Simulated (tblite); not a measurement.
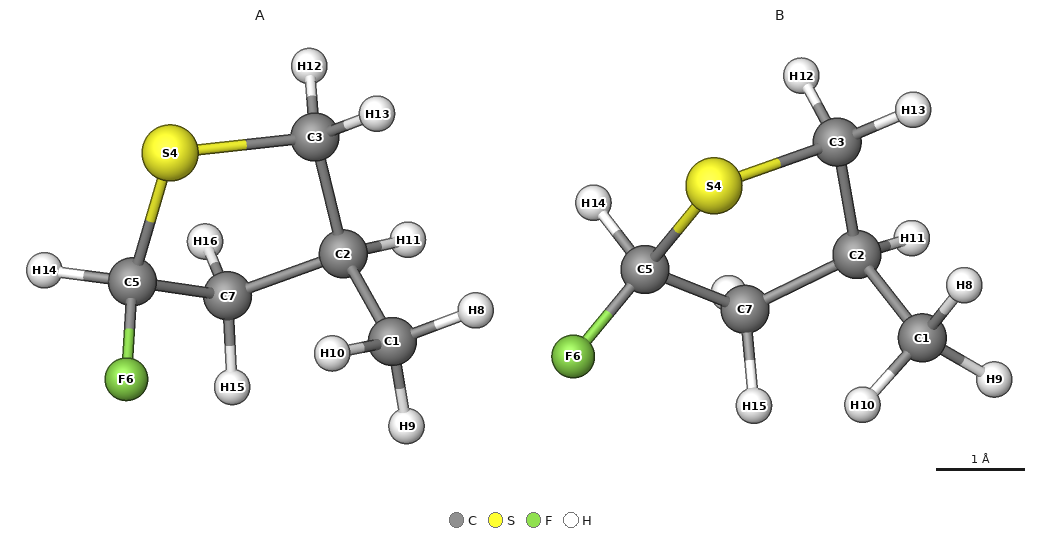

Two geometries of C₅H₉FS, drawn at one scale. One is the start of a relaxation, the other its converged end. Style: ball-and-stick. Shown at a tilt.

Computed with tblite, GFN2-xTB geometry optimisation, gas phase. 

> Which geometry has the lower energy?

Structure A is the relaxed one. After 81 geometry steps the energy has fallen by 0.744 eV. The largest move after the best rigid fit is that of H9, 0.96 Å. By element the largest moves are H 0.96 Å, F 0.94 Å, S 0.58 Å, C 0.26 Å. Near-neighbour distances that change, for instance: C2–C7 1.478 → 1.532 Å, C5–C7 1.475 → 1.521 Å, C2–C3 1.482 → 1.524 Å, C1–H8 1.125 → 1.088 Å. Bond angles that change, for instance: C2–C3–S4 99.1° → 106.8°, C3–C2–C7 111.4° → 105.3°, F6–C5–H14 110.8° → 105.8°. Among other motions, torsion angles change about C5–C7 by about 50°, C1–C2 by about 45°, S4–C5 by about 45°.
